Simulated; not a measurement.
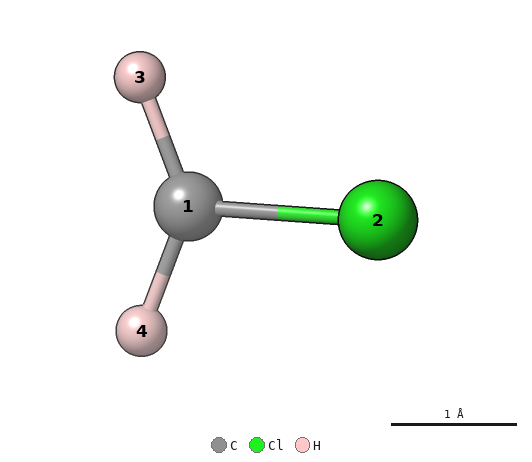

Source: calculation with the program.

Orthographic view. Depth is shown by fading: the farther an atom, the more it takes the colour of the background. State: charge +1, singlet. Geometry: atoms displaced at random (about 0.07 Å) from a stationary point of GFN2-xTB.

Write a Z-matrix (Å, degrees) in the order of the atom numbers, with these reference atoms: 2 to 1; 3 to 1, 2; 4 to 1, 3, 2.

```
C  
Cl   1   1.715
H    1   1.106   2   111.2
H    1   1.100   3   137.0   2   170.4
```

The CCSD(T)/def2-TZVPP run behind this (4 atoms in its input) needed 6 s of wall time on 4 threads (processor not recorded). The program was a development build.
